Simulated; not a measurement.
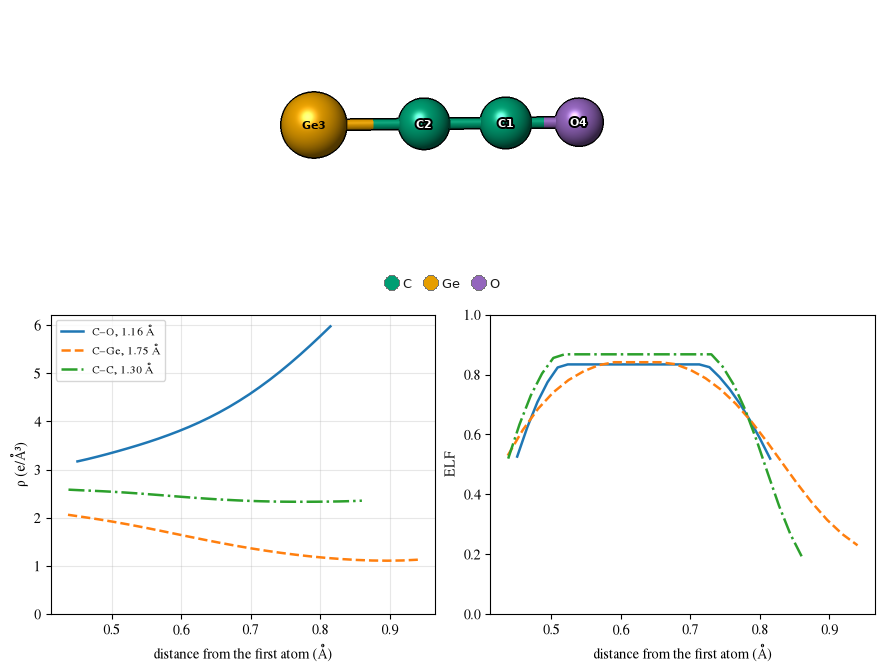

Figure. C₂GeO (SMILES O=C=[C]=[Ge]). Electron density and electron localisation function along straight lines between neighbouring atoms. The curves leave out the atomic cores. The structure is drawn too.

Geometry: PBE0-D3(BJ)/def2-SVP.

Level of theory: isolated molecule in a Gaussian basis; Kohn-Sham density functional theory, functional PBE0.

**Compare the contacts.**

C–O (1.16 Å): the density is about 3.7 e/Å³ at the midpoint; the ELF peaks at about 0.85 between the atoms (a multiple bond).
C–Ge (1.75 Å): the density is about 1.1 e/Å³ at the midpoint; the ELF peaks at about 0.85 in the valence shell of C, 0.6 Å from its nucleus, and is about 0.35 at the midpoint.
C–C (1.30 Å): ρ at the midpoint is about 2.4 e/Å³; the ELF peaks at about 0.85 between the atoms; a multiple bond.

The run behind this (4 atoms in its input) took 14 s of wall time on one thread of Arm Neoverse N1. The host was shared with other jobs. The program was a development build.
